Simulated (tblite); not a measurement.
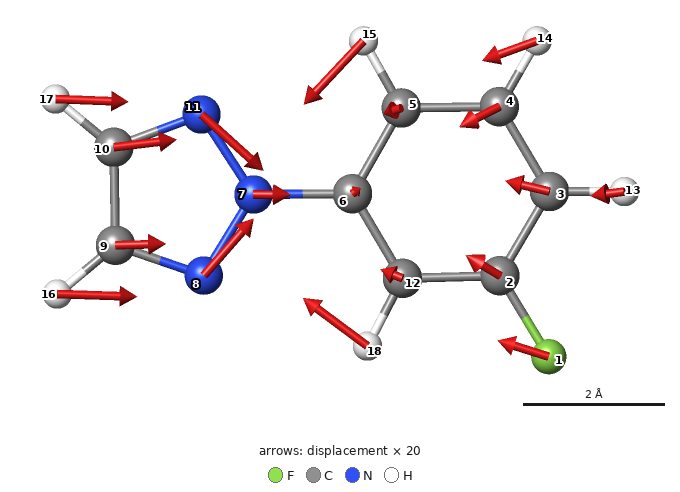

This is a relaxation of C$_{8}$H$_{6}$FN$_{3}$. The starting structure is drawn; red arrows show the displacements, 20 times their true length. The two geometries are superimposed by the best rigid fit.

Style: ball-and-stick. Shown at a tilt.

These are results of GFN2-xTB geometry optimisation, gas phase in tblite, not measurements. 

### Describe the change and its energy.

The atom that moves furthest after the best rigid fit is H15 (0.063 Å). By element the largest moves are H 0.063 Å, N 0.060 Å, C 0.045 Å, F 0.038 Å. Near-neighbour distances that change, for instance: N7–N11 1.361 → 1.318 Å, C6–N7 1.413 → 1.392 Å, C3–C4 1.406 → 1.385 Å, C5–H15 1.098 → 1.078 Å. Bond angles that change, for instance: C2–C12–H18 118.9° → 121.4°, N7–N11–C10 102.6° → 104.7°, N8–C9–C10 110.0° → 108.0°. The energy falls by 18.2 kJ/mol in 17 geometry steps. The run took 0.14 s on 1 thread of Arm Neoverse V1, with other jobs on the host.
